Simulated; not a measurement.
CH₇N₂O (charge +1)

| atom | x (Å) | y (Å) | z (Å) |
| --- | --- | --- | --- |
| C | 0.2677 | -1.5314 | -2.0750 |
| N | -0.5016 | -2.3019 | -1.2401 |
| N | 1.8887 | -1.5398 | -1.6400 |
| O | 0.0853 | -0.1598 | -1.9992 |
| H | -0.7903 | -3.2456 | -1.5004 |
| H | -0.8118 | -1.9352 | -0.3372 |
| H | 0.3229 | -1.9639 | -3.0985 |
| H | 2.2598 | -2.5032 | -1.5755 |
| H | 2.4567 | -0.9954 | -2.3154 |
| H | 1.9806 | -1.0814 | -0.7145 |
| H | -0.8374 | 0.0584 | -2.2477 |

Geometry: BLYP-D3(BJ)/def2-SVP.

Level of theory: isolated molecule in a Gaussian basis; Kohn-Sham density functional theory, functional PBE0.

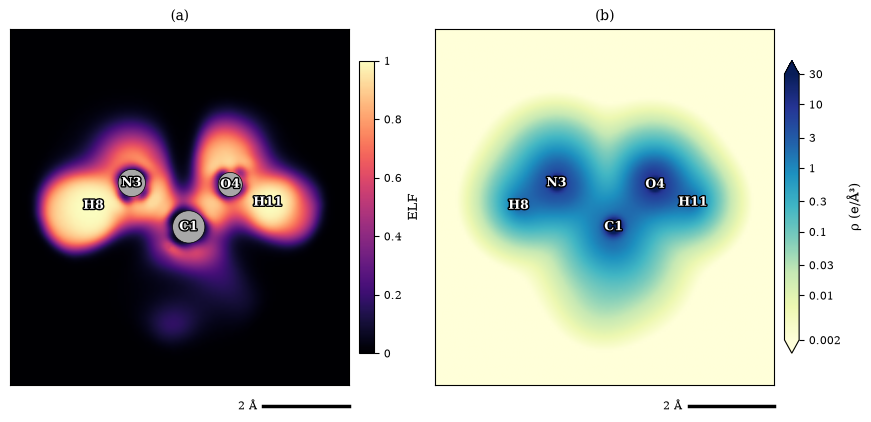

Figure 1. (a) ELF; (b) electron density on the plane of atoms C1, O4 and H11. Grey discs cover the atomic cores in the ELF map.

### What does the map show?

The section cuts through C, N, O and H sites. C–O (1.39 Å): ρ is about 2.2 e/Å³ halfway, with its minimum of 2 e/Å³ about 0.5 Å from C; the ELF peaks at about 0.90 between the atoms; a shared but strongly polarised pair. O–H (0.98 Å): ρ at the midpoint is about 3.7 e/Å³; the ELF climbs to about 1 towards the hydrogen, as it does in any bond to H; a covalent bond by its length. N–H (1.03 Å): ρ is about 2.9 e/Å³ halfway; the ELF climbs to about 1 towards the hydrogen: a covalent bond by its length. The ELF also peaks beside O4, away from the bonds: lone-pair regions.

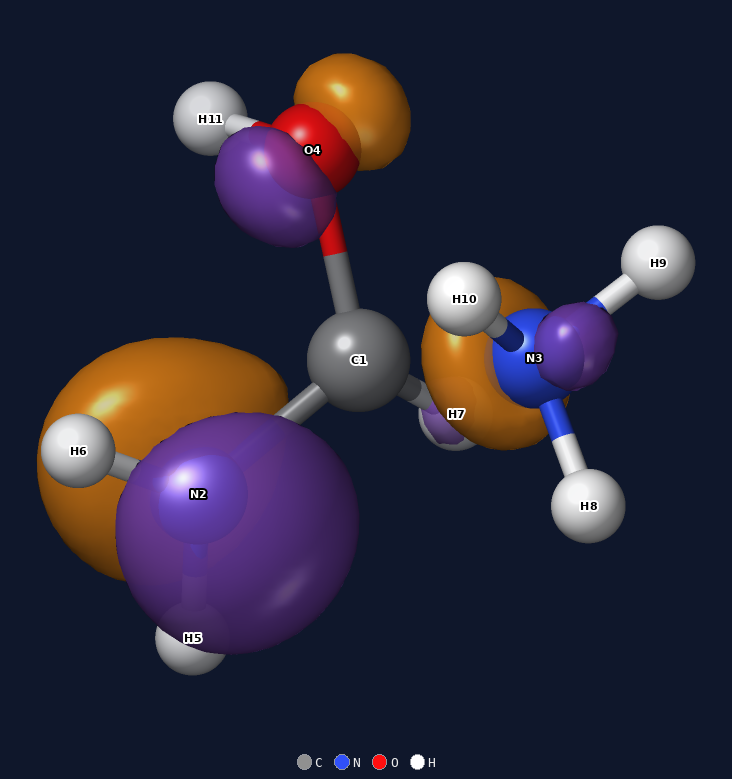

Figure 2. One frontier orbital at ±0.2 Å⁻³ᐟ² (orange and purple are the two phases), seen at a tilt.

### Which orbital is it: HOMO or LUMO?

The HOMO, at −12.98 eV. It lies mainly on N2 (about 60 %), N3 (about 10 %), C1 (about 10 %) and O4 (about 10 %).

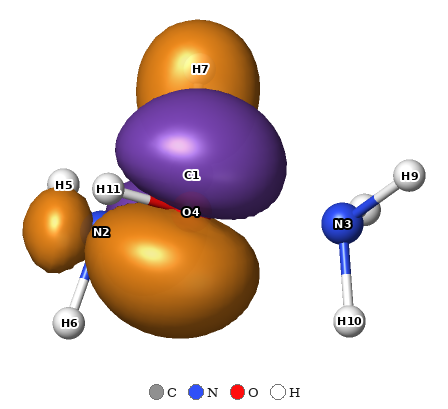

Figure 3. The HOMO−1 at ±0.15 Å⁻³ᐟ² (orange and purple are the two phases), seen from one side.

### What is the character of this orbital?

It lies mainly on O4 (about 65 %), C1 (about 10 %) and N2 (about 10 %); largely a lone pair of O4. Its energy is −14.27 eV.

The run behind this (11 atoms in its input) needed 2.8 s of wall time on 2 threads of Intel Xeon 6975P-C (Granite Rapids). Launch command: `dft run input.yaml --threads 2 --pin off --max-ram 4350MiB --events-out events.jsonl --progress --plain --runs-dir runs`. The host was shared, and the program was a development build.
